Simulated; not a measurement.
# Band gap of ZrSe2/ZrSe2 (1T multilayer) from density functionals to GW, part 2 of 2

What gap does each level of theory give for ZrSe2/ZrSe2 (1T multilayer), and in what time?

Density functionals, hybrids and G0W0, plane waves, PAW. Known limits of the many-body steps: finite bands, screening cutoff and k mesh; no spin-orbit coupling in G0W0; screening cutoff under 40 eV in some runs.

So far. Step 4 (HSE06 on the 6×6×1 mesh): Over mesh and listed points the gap is 0.883 eV, from k = Γ to k = (0.500, 0.000, 0.000). The least direct gap found is 1.775 eV, at k = Γ. HSE06 against LDA: 0.883 − 0.169 = +0.714 eV. The runs also differ in occupations, so how much of this comes from the functional alone is not known. Step 5 (G0W0@LDA, 6×6×1 mesh, 588 empty bands, screening to 65 …): Over 4 of 7 irreducible mesh points the G0W0 gap is 0.769 eV, from k = Γ to k = (0.000, -0.500, 0.000).

In doubt: masses and optical values from hybrid runs of this build are listed as unsure (step 6), which bears on the screening that GW takes from such a start.

### Step 6. G0W0@HSE06, 6×6×1 mesh, 273 empty bands, screening to 39 eV, PAW set soft_1 files

This step: G0W0 on HSE06, plane waves, PAW; PAW set soft_1.

The input, input.yaml:

```yaml
crystal:
  lattice:
    - [3.7126241146, 0.0, 0.0]
    - [-1.8563120573, 3.2152267979, 0.0]
    - [0.0, 0.0, 41.4]
  atoms:
    - { symbol: Zr, position: [0.0, 0.0, 0.4281342289] }
    - { symbol: Se, position: [0.3333333333, 0.6666666667, 0.4661160946] }
    - { symbol: Se, position: [0.6666666667, 0.3333333333, 0.39033827] }
    - { symbol: Zr, position: [0.0, 0.0, 0.5718657711] }
    - { symbol: Se, position: [0.3333333333, 0.6666666667, 0.60966173] }
    - { symbol: Se, position: [0.6666666667, 0.3333333333, 0.5338839054] }
  periodic: [true, true, false]
kpoints:
  mp_grid: { grid: [6, 6, 1] }
hamiltonian:
  xc: hse06
  pseudopotentials: { kind: paw, paw: { folder: soft_1 } }
scf:
  occupations: { method: fixed }
gw:
  n_empty_bands: 273
  ecut_chi: 39
  qp_bands: [v2, c2]
  qp_kpoints: band_edges
  screening: { model: contour_deformation }
```

The run is started by

```console
$ dft run input.yaml --threads 4 --pin off --max-ram 17510MiB --backend cpu --events-out ev --progress --plain --runs-dir out
```

Numbers of over 12 decimals in the logs are rounded to 6 here.

Output:

```text
[...]
Crystal: 6 atoms, lattice volume = 494.189 Å³
Basis set: ecut = 420 eV, 9715 PW (Γ)
Bands: 53, of which v1, the nominal top of the filled ones, is band 44 counted from 1 (43 counted from 0)
Symmetry: 12 space group operations
[...]
k-points: 7 of 36
[...]
SCF iter   9: F=-30251.990577 eV  HF=-30251.990582 eV  |F-HF|=4.87e-6  |Δ(HF+E_count)|=   1.67e-6  Δρ=2.37e-5  dr2=4.99e-6  ethr=3.34e-8  ⟨swp⟩=4.3  Hψ=1243  notcnv=0  defer=1
[...]
1    45     -4.2545    -9.9667    -4.0528   -14.5861  0.7502    -3.6777    -3.6879  root
     1    46     -4.2471   -10.0508    -4.0145   -14.6432  0.7513    -3.6587    -3.6692  root
[...]
3    43     -7.3923   -17.2357     2.0732   -15.4004  0.7500    -7.1561    -7.1544  root
     3    44     -7.1515   -17.6574     2.0728   -15.8376  0.7573    -6.9001    -6.8985  root
     3    45     -5.0749    -9.7369    -3.6048   -13.8706  0.7591    -4.5383    -4.5461  root
     3    46     -4.9481    -9.9909    -3.5698   -14.1175  0.7584    -4.3824    -4.3913  root
[key lines of the parts left out:]
Free energy (F): -30263.260631 eV
Fermi energy:    -5.957910 eV
```

It took 12 min on 4 threads of Arm Neoverse V2, shared host; peak memory 8.7 GiB; 46 min of CPU time.

Numbers from this step:

- bands summed: 317
- plane waves in the screening matrix: 241
- G0W0 gap over the corrected points: 1.101 eV
- k of the valence top: 0, 0, 0
- k of the conduction bottom: 0, -0.5, 0
- starting gap on the mesh: 0.8830 eV
- Z at the valence top: 0.7676
- Z at the conduction bottom: 0.7591
- least direct G0W0 gap over the corrected points: 2.070 eV

Over 4 of 7 irreducible mesh points the G0W0 gap is 1.101 eV, from k = Γ to k = (0.000, -0.500, 0.000). The HSE06 gap of this run on the mesh is 0.883 eV. The two states that bound the G0W0 gap lie that far apart at the start, so the correction of the gap is 1.101 − 0.883 = +0.218 eV. G0W0@HSE06 against G0W0@LDA with 632 bands: 1.101 − 0.769 = +0.332 eV. The runs also differ in empty bands (588 and 273) and screening cutoff (eV) (65.0 and 39), so how much of this comes from the start alone is not known.

### Step 7. The ladder

Each gap is the least one over the points named; times are wall times on shared hosts, not benchmarks. A G0W0 time includes the run's own self-consistent start. Runs with listed points see these and the mesh alone, so an edge that moves elsewhere is missed. Rows marked * are further runs, not shown as steps, whose inputs differ from the G0W0 step on the same start in the columns given; solver thresholds can differ too. Symmetry makes (0.500, 0.000, 0.000) and (0.000, -0.500, 0.000) one point.

```csv
level,mesh,"files, cutoff","bands summed, screening",points,gap (eV),valence top,conduction bottom,least direct gap (eV),time
LDA,6×6×1,"soft_1 PAW, 420 eV",-,mesh and path,0.169,Γ,"(0.500, 0.000, 0.000)",0.954,7.1 s
LDA+SOC,6×6×1,"soft_1 PAW, 420 eV",-,mesh and listed points,0.016,Γ,"(0.500, 0.000, 0.000)",0.798,33 s
HSE06,6×6×1,"soft_1 PAW, 420 eV",-,mesh and listed points,0.883,Γ,"(0.500, 0.000, 0.000)",1.775,2.4 min
G0W0@LDA*,6×6×1,"soft_1 PAW, 420 eV","286, 36 eV",4 of 7 irreducible mesh points,0.680,Γ,"(0.000, -0.500, 0.000)",1.612,92 s
G0W0@LDA,6×6×1,"soft_1 PAW, 420 eV","632, 65 eV",4 of 7 irreducible mesh points,0.769,Γ,"(0.000, -0.500, 0.000)",1.690,7.5 min
G0W0@HSE06,6×6×1,"soft_1 PAW, 420 eV","317, 39 eV",4 of 7 irreducible mesh points,1.101,Γ,"(0.000, -0.500, 0.000)",2.070,12 min
```

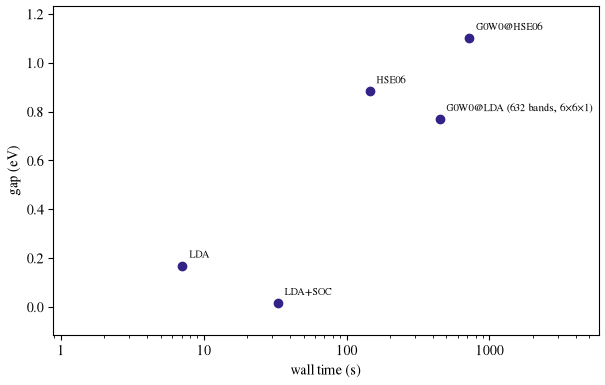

Gap against wall time for the runs shown as steps.

### Step 8. Summary of results

```yaml
lda_over_mesh_and_path: 0.169 eV
lda_soc_over_mesh_and_listed_points: 0.016 eV
hse06_over_mesh_and_listed_points: 0.883 eV
g0w0_lda_632_bands_6x6x1_over_4_of_7_irreducible_mesh_points: 0.769 eV
g0w0_hse06_over_4_of_7_irreducible_mesh_points: 1.101 eV
known_limits: finite bands, screening cutoff and k mesh; no spin-orbit coupling in G0W0; screening cutoff under 40 eV in some runs
```

The rows run from 0.016 eV (LDA+SOC) to 1.101 eV (G0W0@HSE06). They differ in bands and screening cutoff of G0W0 and the points over which the gap was sought as well as in level, so only pairs that share these are like for like. LDA+SOC against LDA: 0.016 − 0.169 = −0.153 eV, with the same mesh, set of files (read in its fully relativistic form for the spin-orbit run) and cutoff, and both edges at the same k points. The spin-orbit run sees mesh and listed points alone, so its gap is an upper bound: the coupling can move an edge off these points, and the change over the zone, its sign included where it is small, is not known. The order of the bands was not checked, so with a gap cut this far they may have crossed. G0W0@LDA (632 bands, 6×6×1) moves the gap of its own start on the mesh by 0.769 − 0.168 = +0.601 eV, between the same two levels. Both edges that LDA shows over mesh and path lie at k points where levels were corrected. Levels at other points were not corrected, so a lower G0W0 gap elsewhere in the zone is not ruled out. G0W0@HSE06 moves the gap of its own start on the mesh by 1.101 − 0.883 = +0.218 eV, between the same two levels. Both edges that HSE06 shows over mesh and listed points lie at k points where levels were corrected. Levels at other points were not corrected, so a lower G0W0 gap elsewhere in the zone is not ruled out. What spin-orbit coupling does to the G0W0 levels was not computed, so no sum with the G0W0 gap is formed. For G0W0@LDA: from 286 bands and 36 eV to 632 bands and 65 eV the gap moves by 0.769 − 0.680 = +0.089 eV; bands and screening cutoff rise together, so their parts are not told apart. Two runs can't test a law of convergence, so the limit is not known. The other G0W0 rows are shown at one basis each (317 bands), so their distance from the limit is not known here. The G0W0 runs are scalar-relativistic. No pair of G0W0 runs that differ in the mesh alone is shown (6×6×1 is a supercell whose nearest images lie 22 Å apart), so the error from the mesh is not known here. G0W0 is shown with one set of atomic data (soft_1 PAW), so the error from the files is not known here. A screening cutoff under 40 eV is crude: G0W0@HSE06 with 317 bands at 39 eV and G0W0@LDA with 286 bands at 36 eV.

[Paths, hosts, dates, memory and timing lines, banners, echoed tables and standing remarks are left out of the program output.]

[Logs are printed without paths, hosts, clocks, repeated set-up lines and the standing remarks that a program may print on its own settings, such as how far it seeks lower states.]

[Runs of the session that timed out or met a known fault of the program may be left out.]

[Cells called generated may have been cut or substituted from an entry of the Crystallography Open Database or the Materials Project.]

[Hosts, paths, dates, database ids (printed as entryN), source tags and the programs' standing remarks are cut or masked in the printed files.]
